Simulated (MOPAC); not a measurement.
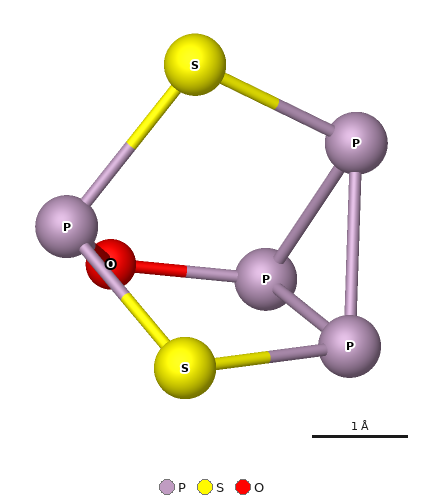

**Figure 1.** The input geometry (ball-and-stick view, seen at a tilt).

## Frequency calculation, with input and output: P$_{4}$S$_{2}$O (part 1 of 2)

- system: P$_{4}$S$_{2}$O (PP3SSO nortricyclane)
- method: PM3, closed shell (MOPAC 23.2.5)

The geometry was optimised with PM3.

Input file (op4s2.mop)
```
PM3 PRECISE FORCE THERMO(300,900,200) THREADS=1 AUX(PRECISION=6)
job OP4S2

P 0.000000 1 0.000000 1 0.000000 1
S 2.190120 1 0.000000 1 0.000000 1
P 2.488425 1 2.070376 1 0.000000 1
P 0.839717 1 2.882950 1 -1.208214 1
S -0.270725 1 1.213236 1 -1.803127 1
P 0.620681 1 2.741366 1 0.997445 1
O -0.210287 1 1.269508 1 1.141303 1
```

Machine: 1 thread of Arm Neoverse N1, 16 GiB of memory available, shared host.

Command:
```bash
mopac op4s2.mop
```

The program's output
```
MOPAC v23.2.5
PM3 CALCULATION RESULTS

 *  PM3        - The PM3 Hamiltonian to be used
 *  PRECISE    - TIGHTER CRITERIA TO BE USED
 *  FORCE      - FORCE CALCULATION SPECIFIED
 *  THREADS=1  - MULTI-THREADING NOT USED
 *  AUX        - OUTPUT AUXILIARY INFORMATION
 *  THERMO     - THERMODYNAMIC QUANTITIES TO BE CALCULATED
PM3 PRECISE FORCE THERMO(300,900,200) THREADS=1 AUX(PRECISION=6)
 job OP4S2

   ATOM   CHEMICAL          X               Y               Z
  NUMBER   SYMBOL      (ANGSTROMS)     (ANGSTROMS)     (ANGSTROMS)

     1       P          0.00000000  *   0.00000000  *   0.00000000  *
     2       S          2.19012000  *   0.00000000  *   0.00000000  *
     3       P          2.48842500  *   2.07037600  *   0.00000000  *
     4       P          0.83971700  *   2.88295000  *  -1.20821400  *
     5       S         -0.27072500  *   1.21323600  *  -1.80312700  *
     6       P          0.62068100  *   2.74136600  *   0.99744500  *
     7       O         -0.21028700  *   1.26950800  *   1.14130300  *

          CARTESIAN COORDINATES

    NO.       ATOM           X           Y           Z

     1         P          0.0000      0.0000      0.0000
     2         S          2.1901      0.0000      0.0000
     3         P          2.4884      2.0704      0.0000
     4         P          0.8397      2.8830     -1.2082
     5         S         -0.2707      1.2132     -1.8031
     6         P          0.6207      2.7414      0.9974
     7         O         -0.2103      1.2695      1.1413

           Empirical Formula: O P4 S2  =     7 atoms

      MOLECULAR POINT GROUP   :   Cs

      RHF CALCULATION, NO. OF DOUBLY OCCUPIED LEVELS = 19

          HEAT OF FORMATION =     -60.036659 KCALS/MOLE

          CARTESIAN COORDINATE DERIVATIVES

   NUMBER  ATOM         X            Y            Z

     1       P     -0.018614    -0.004598     0.006165
     2       S      0.003512     0.004975    -0.023835
     3       P      0.036814     0.013238     0.021237
     4       P     -0.020622    -0.043840     0.005566
     5       S      0.009498     0.019525    -0.013523
     6       P     -0.009491     0.001887    -0.013070
     7       O     -0.001096     0.008813     0.017460

 DIPOLE           X         Y         Z       TOTAL
 POINT-CHG.    -1.107     0.848     2.081     2.505
 HYBRID        -0.335    -0.889    -0.141     0.961
 SUM           -1.442    -0.042     1.941     2.418

          GRADIENT NORM =   0.08169

          MOLECULAR WEIGHT =  204.01

          ROTATIONAL CONSTANTS IN CM(-1)

          A =    0.04106997   B =    0.03941149   C =    0.03287969

           PRINCIPAL MOMENTS OF INERTIA IN UNITS OF 10**(-40)*GRAM-CM**2

          A =      681.5869   B =      710.2688   C =      851.3691

          ORIENTATION OF MOLECULE IN FORCE CALCULATION

    NO.       ATOM         X         Y         Z

     1          P      -0.8846   -1.4584    0.2258
     2          S       1.3055   -1.4584    0.2258
     3          P       1.6038    0.6119    0.2258
     4          P      -0.0449    1.4245   -0.9824
     5          S      -1.1554   -0.2452   -1.5773
     6          P      -0.2640    1.2829    1.2233
     7          O      -1.0949   -0.1889    1.3672

    FIRST DERIVATIVES WILL BE USED IN THE CALCULATION OF SECOND DERIVATIVES

          ESTIMATED TIME TO COMPLETE CALCULATION =        0.66 SECONDS

    FOR POINT-GROUP Cs   THERE ARE   2 UNIQUE SYMMETRY FUNCTIONS.

 STEP:   1 TIME =     0.02 SECS, INTEGRAL =      0.02 TIME LEFT: 172799.98
 STEP:   2 TIME =     0.02 SECS, INTEGRAL =      0.03 TIME LEFT: 172799.96
 STEP:   3 TIME =     0.02 SECS, INTEGRAL =      0.05 TIME LEFT: 172799.95
 STEP:   4 TIME =     0.02 SECS, INTEGRAL =      0.06 TIME LEFT: 172799.93
 STEP:   5 TIME =     0.02 SECS, INTEGRAL =      0.08 TIME LEFT: 172799.91
 STEP:   6 TIME =     0.02 SECS, INTEGRAL =      0.09 TIME LEFT: 172799.90
 STEP:   7 TIME =     0.01 SECS, INTEGRAL =      0.10 TIME LEFT: 172799.89
 STEP:   8 TIME =     0.02 SECS, INTEGRAL =      0.12 TIME LEFT: 172799.88
 STEP:   9 TIME =     0.02 SECS, INTEGRAL =      0.13 TIME LEFT: 172799.86
 STEP:  10                       INTEGRAL =      0.13 TIME LEFT: 172799.86
 STEP:  11                       INTEGRAL =      0.13 TIME LEFT: 172799.86
 STEP:  12                       INTEGRAL =      0.13 TIME LEFT: 172799.86
 STEP:  13                       INTEGRAL =      0.13 TIME LEFT: 172799.86
 STEP:  14                       INTEGRAL =      0.13 TIME LEFT: 172799.86
 STEP:  15                       INTEGRAL =      0.13 TIME LEFT: 172799.86
 STEP:  16 TIME =     0.02 SECS, INTEGRAL =      0.15 TIME LEFT: 172799.84
 STEP:  17 TIME =     0.02 SECS, INTEGRAL =      0.16 TIME LEFT: 172799.83
 STEP:  18 TIME =     0.02 SECS, INTEGRAL =      0.18 TIME LEFT: 172799.81
 STEP:  19 TIME =     0.02 SECS, INTEGRAL =      0.20 TIME LEFT: 172799.80
 STEP:  20 TIME =     0.02 SECS, INTEGRAL =      0.21 TIME LEFT: 172799.78
 STEP:  21 TIME =     0.02 SECS, INTEGRAL =      0.23 TIME LEFT: 172799.77

(To convert to Hartree/Bohr^2, multiply by (10^(-21) x N x a0^2)/(4.184 x 627.51) =  0.0642)

           FORCE MATRIX IN MILLIDYNES/ANGSTROM

                  P  1       S  2       P  3       P  4       S  5       P  6
 ------------------------------------------------------------------------------
     P    1   4.427660
     S    2   1.213867   3.037567
     P    3   0.327854   1.766605   3.564496
     P    4   0.327805   0.230866   1.502903   3.564496
     S    5   1.213964   0.284007   0.230894   1.766605   3.037567
     P    6   0.803878   0.232262   1.507268   1.507481   0.232304   4.750390
     O    7   2.594126   0.515126   0.228914   0.228905   0.515202   2.797774

                  O  7
 ------------------
     O    7   4.874956

          HEAT OF FORMATION =     -60.036659 KCALS/MOLE

          ZERO POINT ENERGY       8.527 KCAL/MOL

           NORMAL COORDINATE ANALYSIS (Total motion = 1 Angstrom)

   Root No.       1         2         3         4         5         6         7         8

                 1 A"      1 A'      2 A"      2 A'      3 A"      3 A'      4 A"      4 A'

                 190.5     194.9     246.4     266.2     330.4     341.0     356.0     367.1

           1    0.0320    0.0823    0.0974    0.0909   -0.0399    0.0427   -0.0166    0.0054
           2   -0.0159   -0.0284   -0.0483    0.0841    0.0198    0.1475    0.0082   -0.1187
           3    0.0234   -0.1314    0.0714   -0.0672   -0.0291    0.0413   -0.0122   -0.0877
           4    0.0434    0.0819    0.0376    0.0706   -0.1058    0.0779   -0.0346   -0.0943
           5    0.0201   -0.0096   -0.1487   -0.0985    0.0092    0.0190   -0.0436    0.0174
           6   -0.1715    0.2641   -0.0006   -0.0084    0.0499   -0.0129    0.0142    0.0065
           7    0.0183    0.0257   -0.1447   -0.0789   -0.0758   -0.0783    0.2076   -0.0711
           8    0.0076   -0.0074   -0.1064   -0.0840    0.0527   -0.0349   -0.0136    0.0531
           9    0.2015   -0.0468   -0.0480    0.0826    0.0566   -0.1397   -0.1008   -0.1202
          10    0.1636    0.0310    0.0020   -0.1050    0.0081    0.1052   -0.0500    0.1371
          11   -0.0978   -0.0102    0.1771   -0.0712   -0.0192   -0.1257   -0.0645   -0.0500
          12   -0.0681   -0.0428   -0.0565    0.0633   -0.1065   -0.0052    0.2164    0.0323
          13   -0.1468   -0.2325    0.0867   -0.0562    0.0229    0.0117    0.0318    0.0159
          14    0.0313    0.1460    0.0871   -0.0357    0.0317    0.0521    0.0451   -0.0371
          15    0.0957    0.0338    0.0917   -0.1017   -0.1105   -0.0615   -0.0164    0.0872
          16   -0.1206    0.0064   -0.1038    0.0256    0.0035   -0.0999   -0.1932   -0.0421
          17    0.0597   -0.0587    0.0515    0.1524   -0.0016   -0.0557    0.0957    0.1288
          18   -0.0883   -0.0485   -0.0761    0.0679    0.0024    0.0989   -0.1415    0.1446
          19    0.0264    0.0202    0.0396    0.1016    0.3678   -0.1207    0.1067    0.1005
          20   -0.0131   -0.0705   -0.0196    0.1117   -0.1821   -0.0094   -0.0530    0.0140
          21    0.0194   -0.0751    0.0290   -0.0633    0.2695    0.1583    0.0782   -0.1278

   Root No.       9        10        11        12        13        14        15

                 5 A"      5 A'      6 A'      6 A"      7 A'      8 A'      9 A'

                 396.4     404.5     462.8     473.1     531.6     651.0     753.0

           1    0.2317    0.2144    0.0176   -0.0623    0.0033    0.0216   -0.0047
           2   -0.1148    0.1908   -0.0197    0.0309    0.0293   -0.1674   -0.1368
           3    0.1699   -0.1638   -0.0377   -0.0457    0.0152   -0.1426   -0.0862
           4   -0.1959   -0.1987   -0.0312    0.0425   -0.0003    0.0233    0.0183
           5   -0.0244   -0.0236    0.1987   -0.2011   -0.0688   -0.0092    0.0060
           6   -0.0166   -0.0038   -0.0005   -0.0107   -0.0015   -0.0065   -0.0022
           7    0.0319    0.0391   -0.1096    0.0085   -0.2177    0.0004    0.0075
           8    0.0649    0.0027   -0.1513    0.2116    0.1624    0.0047   -0.0009
           9    0.0131    0.0172    0.0162    0.0157   -0.0144    0.0012    0.0046
          10   -0.0214   -0.0172   -0.0838   -0.1037    0.1287    0.0014   -0.0051
          11   -0.0702    0.0308   -0.1638   -0.1644   -0.0092    0.0041    0.0054
          12   -0.0055   -0.0242    0.0351   -0.0854    0.2396    0.0020   -0.0047
          13   -0.0241    0.0143    0.1147    0.1082   -0.0370   -0.0026    0.0030
          14    0.1333   -0.1289    0.1268    0.1265   -0.0504    0.0034    0.0136
          15   -0.1445    0.1522    0.1064    0.1211   -0.0284   -0.0255   -0.0135
          16    0.0280   -0.0149    0.0733    0.0216    0.1180    0.1134   -0.0894
          17   -0.0138   -0.0714   -0.0057   -0.0107   -0.0744    0.1837   -0.1692
          18    0.0204   -0.0279   -0.1036    0.0158   -0.2112   -0.0306    0.0076
          19   -0.0824   -0.0592    0.0311   -0.0387    0.0122   -0.3063    0.1350
          20    0.0409    0.0096    0.0067    0.0192    0.0295   -0.0370    0.5444
          21   -0.0603    0.0871   -0.0380   -0.0284    0.0033    0.3930    0.1839

           MASS-WEIGHTED COORDINATE ANALYSIS (NORMAL COORDINATES)

   Root No.       1         2         3         4         5         6         7         8

                 1 A"      1 A'      2 A"      2 A'      3 A"      3 A'      4 A"      4 A'

                 190.5     194.9     246.4     266.2     330.4     341.0     356.0     367.1

           1    0.0764    0.1838    0.2470    0.2493   -0.0942    0.1157   -0.0378    0.0145
           2   -0.0379   -0.0634   -0.1224    0.2306    0.0468    0.3998    0.0187   -0.3187
           3    0.0558   -0.2933    0.1810   -0.1842   -0.0687    0.1118   -0.0280   -0.2355
           4    0.1053    0.1860    0.0970    0.1970   -0.2541    0.2148   -0.0804   -0.2577
           5    0.0486   -0.0218   -0.3838   -0.2749    0.0221    0.0525   -0.1014    0.0476
           6   -0.4160    0.5999   -0.0017   -0.0235    0.1199   -0.0357    0.0330    0.0178
           7    0.0437    0.0574   -0.3670   -0.2164   -0.1790   -0.2123    0.4747   -0.1910
           8    0.0181   -0.0165   -0.2699   -0.2305    0.1244   -0.0947   -0.0311    0.1426
           9    0.4803   -0.1045   -0.1219    0.2266    0.1337   -0.3786   -0.2304   -0.3229
          10    0.3901    0.0693    0.0051   -0.2879    0.0191    0.2850   -0.1144    0.3683
          11   -0.2331   -0.0228    0.4493   -0.1952   -0.0453   -0.3407   -0.1474   -0.1344
          12   -0.1622   -0.0956   -0.1433    0.1737   -0.2514   -0.0142    0.4948    0.0869
          13   -0.3561   -0.5282    0.2238   -0.1569    0.0550    0.0324    0.0739    0.0434
          14    0.0758    0.3316    0.2248   -0.0997    0.0762    0.1437    0.1049   -0.1014
          15    0.2320    0.0768    0.2368   -0.2837   -0.2654   -0.1696   -0.0380    0.2382
          16   -0.2875    0.0144   -0.2634    0.0702    0.0082   -0.2709   -0.4419   -0.1131
          17    0.1424   -0.1311    0.1306    0.4179   -0.0038   -0.1509    0.2188    0.3459
          18   -0.2106   -0.1084   -0.1931    0.1861    0.0057    0.2681   -0.3236    0.3883
          19    0.0453    0.0324    0.0722    0.2002    0.6242   -0.2352    0.1754    0.1941
          20   -0.0225   -0.1132   -0.0358    0.2202   -0.3091   -0.0184   -0.0871    0.0269
          21    0.0332   -0.1205    0.0529   -0.1247    0.4574    0.3084    0.1285   -0.2467

   Root No.       9        10        11        12        13        14        15

                 5 A"      5 A'      6 A'      6 A"      7 A'      8 A'      9 A'

                 396.4     404.5     462.8     473.1     531.6     651.0     753.0
```

Cost: the MOPAC run behind this (7 atoms in its input) needed 0.3 s of wall time on one thread of Arm Neoverse N1. The machine was shared with other jobs.
